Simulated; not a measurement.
## Run report: Hg, single-point calculation

Hg (3 atoms in the cell), computed with DFT, PBE, plane waves, PAW, no spin polarisation.

Figures and captions count atoms from 1; the log counts them from 0 in places.

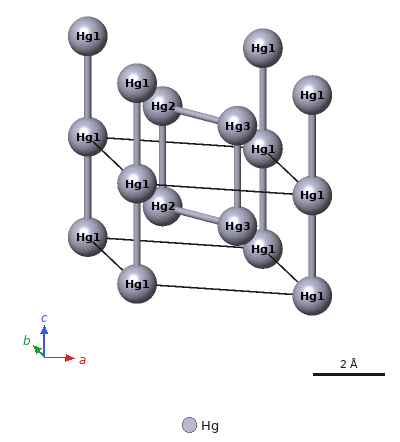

Fig. 1: The structure (ball-and-stick view of the cell of the calculation, repeated 1 × 1 × 2, seen slightly off an axis; atoms are numbered from 1 in the order of the input). Near neighbours in the crystal (not all of them lie inside the picture): Hg has 2 Hg at 2.96 Å; Hg has 5 Hg at 2.96 Å.

**Results in brief**

```tsv
quantity	value
outcome	converged
space group (tolerance 0.01 Å)	P6/mmm (191)
electrons treated	60
free energy	−41439.9814 eV
Fermi energy	15.912 eV
pressure	8.83 GPa
largest force (length of the vector)	under 0.001 eV/Å
hardware	1 thread of Intel Xeon (Sapphire Rapids), 64 GiB of memory available, shared host
wall time	8 s
peak memory	0.4 GiB
```

**Remarks**

Settings chosen away from the usual ones: scf.initial_density.chi_scale = 0.3, scf.mixing.algorithm = "anderson", scf.mixing.beta = 0.3. Spin–orbit coupling is left out, which matters for Hg. The cell is under a pressure of 8.8 GPa at this level, so it is not at its equilibrium volume.

**Input file**
```yaml
crystal:
  lattice:
    - [5.1236383797, 0.0, 0.0]
    - [-2.5618191899, 4.4372009966, 0.0]
    - [0.0, 0.0, 2.9556797576]
  atoms:
    - { symbol: Hg, position: [0.0, 0.0, 0.0] }
    - { symbol: Hg, position: [0.3333333333, 0.6666666667, 0.5] }
    - { symbol: Hg, position: [0.6666666667, 0.3333333333, 0.5] }
kpoints:
  mp_grid: { grid: [7, 7, 10] }
scf:
  occupations: { method: fermi_dirac, width: 0.05 }
  initial_density: { chi_scale: 0.3 }
  mixing: { algorithm: anderson, beta: 0.3 }
hamiltonian:
  xc: pbe
  pseudopotentials: { kind: paw }
output:
  forces: true
  stress: true
  eigenvalues: true
  populations: true
```

Command:
```bash
dft run input.yaml --threads 1 --pin off --max-ram 3072MiB --backend cpu --events-out ev --progress --plain --runs-dir out
```

**What the program printed**
```
Engine: dft, x86_64-unknown-linux-gnu
Pseudopotentials: kind: paw
Pseudopotential: Hg, paw, valence charge 20, recommended cutoff 420 eV (normal), Hg.paw
Functional definition: PBE
  parameter kappa = 0.804
  parameter beta = 0.06672455060314922
  exchange = pbe_x(kappa = kappa, mu = beta*pi^2/3)
  correlation = pbe_c(beta = beta)
Crystal: 3 atoms, lattice volume = 67.196 Å³
Basis set: ecut = 420 eV, 1287 PW (Γ), exchange–correlation on 72×72×40 points (8 copies of the dense FFT grid, shifted against one another)
Bands: 36, of which v1, the nominal top of the filled ones, is band 30 counted from 1 (29 counted from 0)
Symmetry: 24 space group operations
Space group: P6/mmm (ITA 191), of the structure as read, at distance tolerance 4.1e-5 Å
k-points: 48 of 490
Non-local potential: Hg, projectors of the file, l = 0: 3, l = 1: 2, l = 2: 2, l = 3: 1
PAW form: soft (Blöchl's): semilocal exchange-correlation on the pseudo side does not see the compensation charge
PAW one-centre angular grid: Hg, 590 points (default); XC on 64 Gauss nodes
Initial density: superposition of atomic densities (chi_scale 0.3, normalization cell)
Initial wavefunctions: pseudopotential atomic-orbital guess
Functional: x = pbe(κ = 0.804, μ = 0.2195149727645171), c = pbe(β = 0.06672455060314922)
SCF iter   1: F=—  HF=-41440.095828 eV  |F-HF|=—  |Δ(HF+E_count)|=         —  Δρ=2.32e-2  dr2=4.50e-1  ethr=3.10e-3  ⟨swp⟩=6.0  Hψ=6191  notcnv=0  defer=3
preconditioner: auto → Kerker (q_TF=auto, 2.677 Å⁻¹)  [metal: Δε(μ)=0.049 eV  Ē_g=11.480 eV  σ=0.050 eV  W_gap=0.24  n_scr=26 (ndim 8)  ℏωp=27.2 eV  f_vac=0.000  D(μ)=0.74/eV (n_scr^D=0)]
SCF iter   2: F=—  HF=-41440.043017 eV  |F-HF|=—  |Δ(HF+E_count)|=   5.28e-2  Δρ=1.69e-2  dr2=2.44e-1  ethr=7.50e-4  ⟨swp⟩=1.0  Hψ=2114  notcnv=0  defer=9  κ⁻¹=1.0e0(r=1)
SCF iter   3: F=—  HF=-41439.974165 eV  |F-HF|=—  |Δ(HF+E_count)|=   6.89e-2  Δρ=5.85e-3  dr2=1.18e-2  ethr=4.07e-4  ⟨swp⟩=2.1  Hψ=2771  notcnv=0  defer=24  κ⁻¹=5.0e-5(r=2)
SCF iter   4: F=—  HF=-41439.981224 eV  |F-HF|=—  |Δ(HF+E_count)|=   7.06e-3  Δρ=2.88e-3  dr2=4.66e-3  ethr=1.96e-5  ⟨swp⟩=2.0  Hψ=3622  notcnv=0  defer=51  κ⁻¹=2.9e-6(r=3)
SCF iter   5: F=—  HF=-41439.981383 eV  |F-HF|=—  |Δ(HF+E_count)|=   1.60e-4  Δρ=1.37e-3  dr2=8.70e-4  ethr=7.77e-6  ⟨swp⟩=2.0  Hψ=2971  notcnv=0  defer=51  κ⁻¹=1.7e-6(r=4)
SCF iter   6: F=—  HF=-41439.981427 eV  |F-HF|=—  |Δ(HF+E_count)|=   4.42e-5  Δρ=4.41e-4  dr2=9.68e-5  ethr=1.45e-6  ⟨swp⟩=2.0  Hψ=2535  notcnv=0  defer=51  κ⁻¹=5.9e-8(r=5)
SCF iter   7: F=—  HF=-41439.981392 eV  |F-HF|=—  |Δ(HF+E_count)|=   3.54e-5  Δρ=5.24e-4  dr2=1.32e-4  ethr=1.61e-7  ⟨swp⟩=2.0  Hψ=2980  notcnv=0  defer=51  κ⁻¹=5.8e-9(r=6)
SCF iter   8: F=—  HF=-41439.981372 eV  |F-HF|=—  |Δ(HF+E_count)|=   1.97e-5  Δρ=7.24e-5  dr2=2.43e-6  ethr=1.61e-7  ⟨swp⟩=2.0  Hψ=2884  notcnv=0  defer=51  κ⁻¹=5.4e-9(r=7)
SCF iter   9: F=—  HF=-41439.981372 eV  |F-HF|=—  |Δ(HF+E_count)|=   8.34e-7  Δρ=4.58e-5  dr2=8.81e-7  ethr=4.06e-9  ⟨swp⟩=2.0  Hψ=3118  notcnv=0  defer=51  κ⁻¹=6.3e-11(r=7)
SCF iter  10: F=—  HF=-41439.981372 eV  |F-HF|=—  |Δ(HF+E_count)|=   8.18e-7  Δρ=7.42e-6  dr2=1.86e-8  ethr=1.67e-10  ⟨swp⟩=7.2  Hψ=8122  notcnv=0  κ⁻¹=7.7e-10(r=7)
SCF iter  11: F=-41439.981373 eV  HF=-41439.981373 eV  |F-HF|=8.51e-9  |Δ(HF+E_count)|=   2.18e-7  Δρ=2.75e-6  dr2=3.73e-9  ethr=3.10e-11  ⟨swp⟩=4.0  Hψ=5651  notcnv=0
SCF 1 converged in 11 iterations: F = -41439.981373 eV  dr2 = 3.73e-9
  greatest PAW one-centre occupation: 1.000 electrons in one spin orbital (limit 2), on the Hg atom at site 2 (counted from 0), in its partial waves of l = 0
```

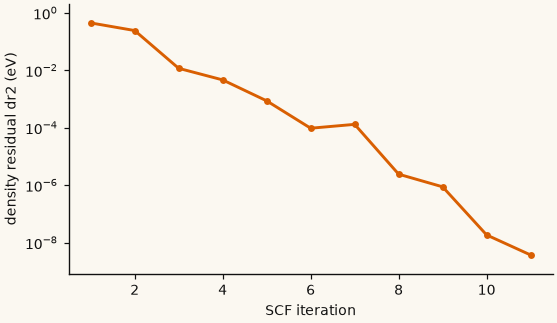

Fig. 2: Convergence of the self-consistent field: density residual dr2 against the SCF iteration. The residual falls almost steadily, with no more than small rises.

```
SCF converged after 11 iterations
Stability not checked: this state was not tested for a lower state beside it, because the mixer in use, unlike msr1, does not test its closes by its own steps (another_mixer; see scf.mixing.algorithm and scf.lower_state_search)
Free energy (F): -41439.981373 eV
Harris-Foulkes:  -41439.981373 eV  (|F-HF|=8.51e-9)
Internal energy: -41439.975386 eV  (E = F + TS)
E sigma→0 (E₀):  -41439.978379 eV
Entropy (-TS):   -0.005986 eV (-1.995 meV/atom)
Fermi energy:    15.912045 eV
--- Per-component energies (eV) ---
  E_band       = -1102.365837
  E_kinetic    = 1817.019432
  E_local      = -7256.784259  (includes V_loc(G=0)·N_el)
  E_nonlocal   = 216.263086
  E_hartree    = 3119.709376
  E_xc         = -664.147215
  E_vxc        = -790.745725  (∫ρ·V_xc dr)
  E_paw        = -29834.345033  (= ΣΔE_a)
  E_vpaw       = -1327.537024  (= ΣTr[D̂ρ^β])
  E_aug_tail   = 0.002778  (compensation charges beyond the density's cutoff)
  E_ewald      = -8837.693552
  E_smearing   = -0.005986  (= −TS)
  E_closure    = -0.000000  (closes the sum)
  Σ components = -41439.981373   (vs F -41439.981373, Δ=0.00e0)
--- Forces (eV/Å), atoms counted from 1 ---
  atom   1  Hg     0.00000000     0.00000000     0.00000000
  atom   2  Hg    -0.00000000    -0.00000000     0.00000000
  atom   3  Hg     0.00000000     0.00000000     0.00000000
  max |Σ_I F_I| component: 9.25e-18 eV/Å
--- Stress (GPa, compression-positive) ---
        8.765373       0.000000       0.000000
        0.000000       8.765373       0.000000
        0.000000       0.000000       8.969090
  P = ⅓ Tr σ = 8.8333 GPa (88.333 kbar)
--- Band table (eV; the first three rows and the last of 48) ---
  k-point 0: bands = ["-99.0126", "-99.0101", "-98.8761", "-47.4787", "-47.4787", "-47.4395", "-47.4395", "-47.4339", "-47.4274", "-47.3173", "-47.3173", "-47.3100", "6.4327", "7.5202", "8.0846", "8.3226", "8.6868", "8.6868", "8.8587", "8.8587", "9.0056", "9.0056", "9.3795", "9.3795", "9.4645", "9.4645", "10.1072", "10.1072", "14.8394", "15.2848", "17.7206", "17.7206", "17.7552", "17.7552", "25.1851", "29.8748"]
  k-point 1: bands = ["-99.0125", "-99.0100", "-98.8760", "-47.4782", "-47.4782", "-47.4395", "-47.4390", "-47.4390", "-47.4330", "-47.3169", "-47.3169", "-47.3156", "6.6386", "7.6869", "8.2919", "8.4650", "8.6601", "8.6601", "8.7798", "8.7798", "8.8845", "8.8845", "9.4407", "9.4407", "9.4622", "9.4622", "10.0497", "10.0497", "14.9088", "15.3886", "17.9277", "17.9277", "18.0101", "18.0101", "23.6820", "30.0380"]
  k-point 2: bands = ["-99.0120", "-99.0095", "-98.8755", "-47.4770", "-47.4770", "-47.4541", "-47.4474", "-47.4378", "-47.4378", "-47.3302", "-47.3160", "-47.3160", "7.1723", "8.1558", "8.4476", "8.4476", "8.5777", "8.5777", "8.8201", "8.8201", "8.8605", "8.9151", "9.3465", "9.3465", "9.5823", "9.5823", "9.9497", "9.9497", "15.1442", "15.7325", "18.4884", "18.4884", "18.7162", "18.7162", "21.1005", "28.7602"]
  k-point 47: bands = ["-99.0099", "-99.0095", "-98.8744", "-47.4895", "-47.4881", "-47.4776", "-47.4583", "-47.4501", "-47.4312", "-47.3678", "-47.3134", "-47.3132", "7.7297", "8.0483", "8.3477", "8.3656", "8.3878", "8.4611", "8.6404", "8.9207", "9.0339", "9.3854", "9.4008", "10.0290", "10.1897", "10.2351", "10.3743", "14.4579", "15.2922", "15.5750", "15.7866", "16.2376", "16.8399", "22.7139", "23.5553", "23.9838"]
--- Löwdin populations: 3 sites ---
  site symbol       q [e]
     0     Hg     19.7298
     1     Hg     19.6947
     2     Hg     19.6947
  spilling = 0.014681 (of n_electrons = 60.000000)
```
